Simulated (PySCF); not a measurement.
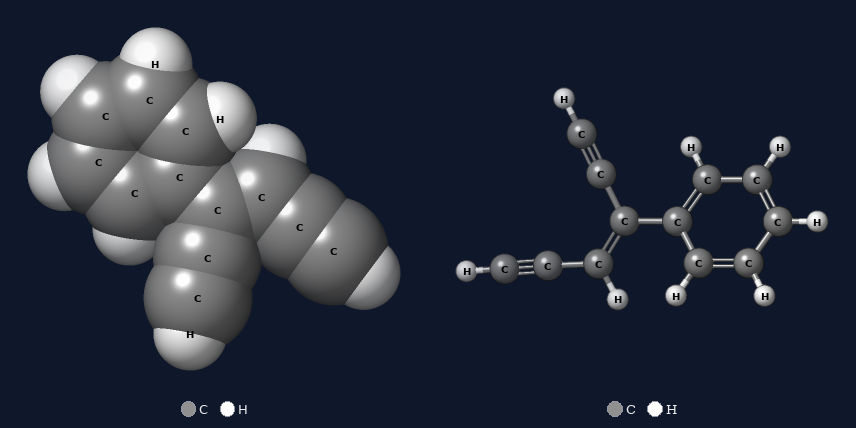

The same structure drawn twice, from different directions.

Computed geometry: PBE0-D3(BJ)/def2-SVP optimisation. No frequency run is at hand to confirm it as a minimum.

**Give the formula.**

C12H8, 20 atoms: 12 carbon and 8 hydrogen.

**Name functional groups in it.**

Among them: alkene, alkyne.

More results for the same structure follow; atom numbers are the same in all pictures, views and colours differ.

Shape

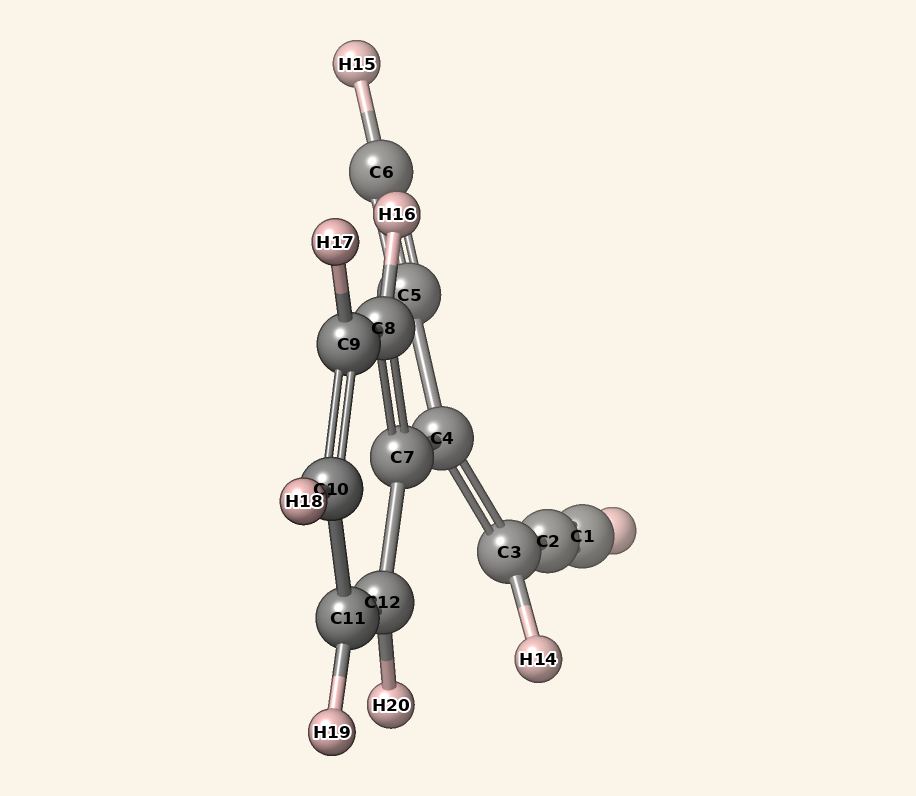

C4 lies behind C7. The molecule seen a little off the C7–C4 bond, C7 in front. Atoms fade into the background with distance from the viewer. No frequency run is at hand to confirm it as a minimum.

**What is the torsion angle C8–C7–C4–C3? The sign is positive where the front bond must turn clockwise to cover the back bond.**

158°, antiperiplanar (anti).

Bond orders

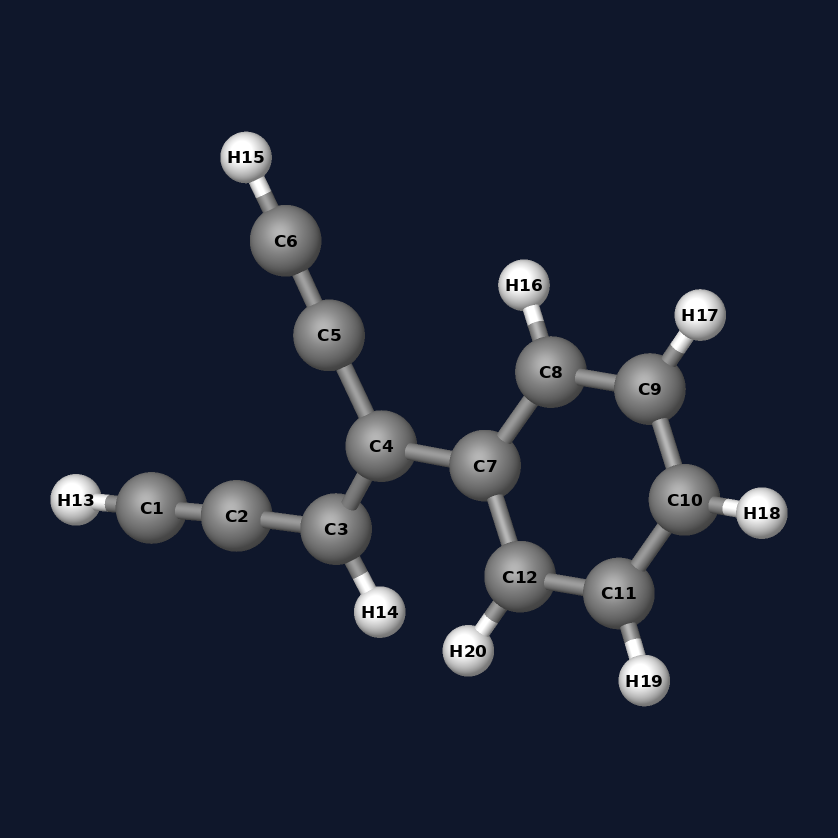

Every bond is drawn as one stick. No frequency run is at hand to confirm it as a minimum. Level of theory: PBE0/pcSseg-1 in acetone (IEF-PCM) (PySCF 2.14.0).

**Which bond between heavy atoms has the lowest Mayer bond order?**

C4–C5, 0.98, at 1.427 Å.

List the Mayer bond orders of C1–C2, C2–C3, C3–C4, C4–C5, C4–C7, C5–C6, C7–C8, C7–C12, C8–C9, C9–C10, C10–C11, C11–C12 (bonds between heavy atoms, one of each equivalent set).

| bond | Mayer order | length (Å) |
| --- | --- | --- |
| C1–C2 | 2.29 | 1.215 |
| C2–C3 | 1.08 | 1.412 |
| C3–C4 | 1.75 | 1.364 |
| C4–C5 | 0.98 | 1.427 |
| C4–C7 | 1.07 | 1.480 |
| C5–C6 | 2.29 | 1.214 |
| C7–C8 | 1.40 | 1.403 |
| C7–C12 | 1.39 | 1.404 |
| C8–C9 | 1.45 | 1.392 |
| C9–C10 | 1.42 | 1.393 |
| C10–C11 | 1.41 | 1.395 |
| C11–C12 | 1.47 | 1.390 |

Ring current

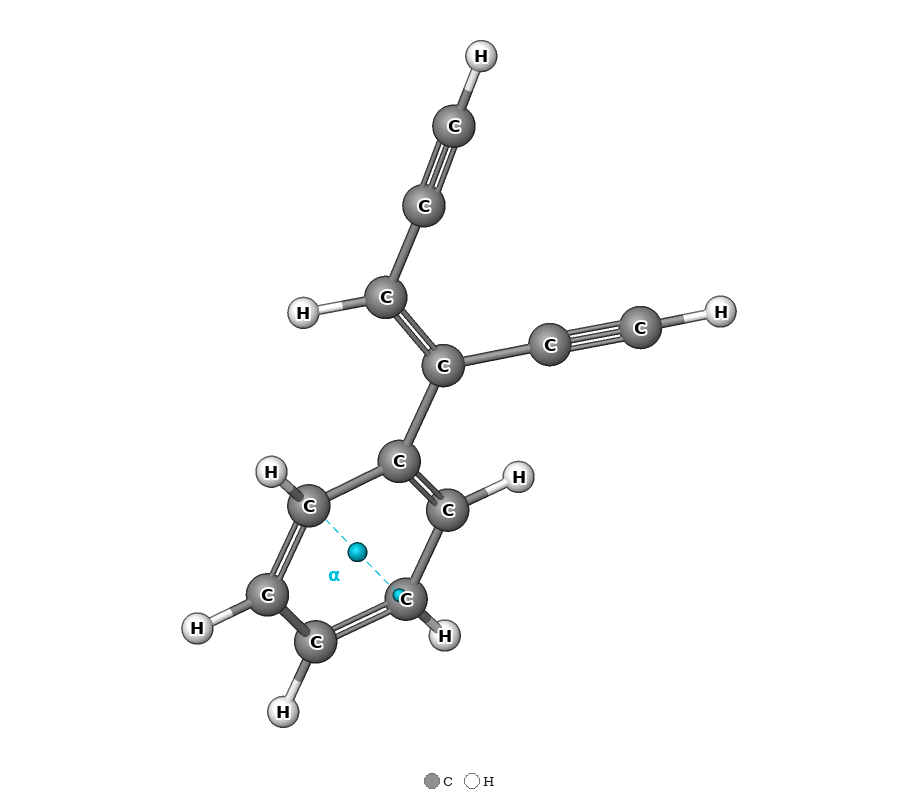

The small points mark where nucleus-independent chemical shifts (NICS) were computed: at the centre of each lettered ring and 1 Å above and below it. No frequency run is at hand to confirm it as a minimum. Level of theory: GIAO PBE0/pcSseg-1 NMR shielding, non-relativistic, IEF-PCM dichloromethane (PySCF 2.14.0).

Give NICS(0), NICS(1) and the out-of-plane component NICS(1)zz for each ring (means of the two sides).

```tsv
ring	members	NICS(0)	NICS(1)	NICS(1)zz
α	C6	−7.9	−11.0	−26.9
```

Values in ppm.

**What do the values say about the ring currents?**

Ring α: diatropic, as in an aromatic ring. NICS is one index among several.

Electronic properties

No frequency run is at hand to confirm it as a minimum. Method: PBE0/pcSseg-1 in acetone (IEF-PCM) (PySCF 2.14.0).

Predict the main results.

- dipole moment: 1.00 D
- HOMO energy (Kohn–Sham orbital): −6.59 eV
- LUMO energy (Kohn–Sham orbital): −2.16 eV
- HOMO–LUMO gap: 4.43 eV

Wall time of the runs with 20 atoms in the input: PBE0/pcSseg-1 NMR shielding (2 runs), 82 to 87 s each; PBE0-D3(BJ)/def2-SVP geometry optimisation, 4.3 min. They ran on one thread (processor not recorded). Each time covers all that its run computed.
